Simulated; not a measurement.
The calculation's input:

```
crystal:
  lattice:
    - [2.7712214419, 0.0, 0.0]
    - [-1.3856107209, 2.3999481682, 0.0]
    - [0.0, 0.0, 4.1491510433]
  atoms:
    - { symbol: Ta, position: [0.0, 0.0, 0.0] }
    - { symbol: F, position: [0.6666666667, 0.3333333333, 0.5] }
basis:
  ecutwfc: 420
kpoints:
  mp_grid: { grid: [24, 24, 14] }
hamiltonian:
  xc: pbe
scf:
  occupations: { method: gaussian, width: 0.1 }
output:
  forces: true
  stress: true
  eigenvalues: true
  write_density: true
  write_potential: true
  elf: true
  volumetric_format: npy
relax:
  adjacent_minimum: "off"
  f_tol: 0.01
  max_steps: 80
  cell: { stress_tol: 0.05 }
```

Command:

```sh
dft run input.yaml --threads 1 --pin off --max-ram 2560MiB --backend cpu --events-out ev --progress --plain --runs-dir out
```

Below, planes, directions and counts refer to the conventional cell (a = 2.79 Å, b = 2.79 Å, c = 4.14 Å, α = 90.00°, β = 90.00°, γ = 120.00°).

The fields are those of the run's last geometry, not of the input's.

Space group P-6m2; started from the tungsten carbide_187 prototype, which need not be the ambient phase.

These are results of DFT PBE, scalar-relativistic, plane waves, PAW, not measurements.

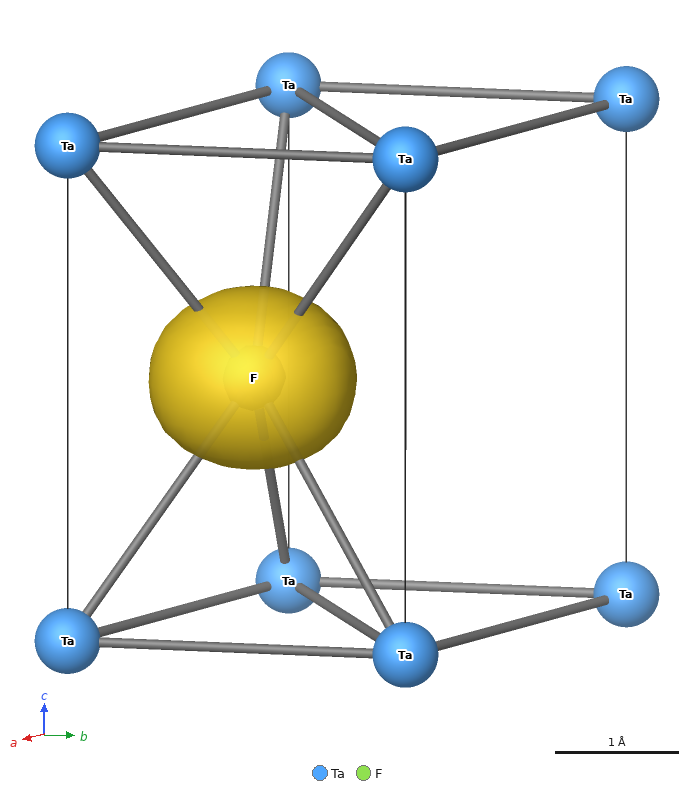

TaF. Isosurface of the ELF at 0.65 (yellow), seen at an oblique angle. Core shells and regions of very low density are left out. Sticks mark near contacts.

Q: What do the ELF domains correspond to?

A: The ELF exceeds this value in one region wrapped around F (its valence shell), counted in one cell of 2 atoms. Any copies at cell faces, edges or corners count once.

Values along some short contacts:
Ta–F (2.63 Å): the ELF is about 0.05 at the midpoint: no localised pair shows between them. Ta–Ta (2.79 Å): the ELF is about 0.35 at the midpoint.

Cost: the PBE cell relaxation behind this (2 atoms in its input) took 2.7 min on one thread of Arm Neoverse V2, with a peak memory of 0.51 GiB. The host was shared, so the time is rough. The program was a development build.
